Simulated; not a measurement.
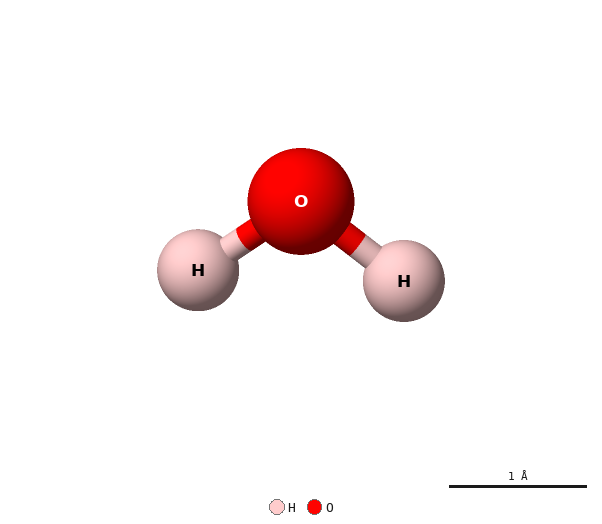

Source: calculation with the program.

The picture shows a molecular structure as a ball-and-stick model. Every bond is drawn as one stick, whatever its order.

> What is the molecular formula?

H₂O, 3 atoms: 2 hydrogen and 1 oxygen.

> How many bonds of each kind are drawn?

2 O–H. Sticks follow a distance rule.

Run time: the PBE0-D4/def2-TZVP relaxation behind this (3 atoms in its input) took 9.6 s of wall time on one NVIDIA H100 GPU, with 2 threads (processor not recorded). The GPU was shared with other jobs. The program was a development build.
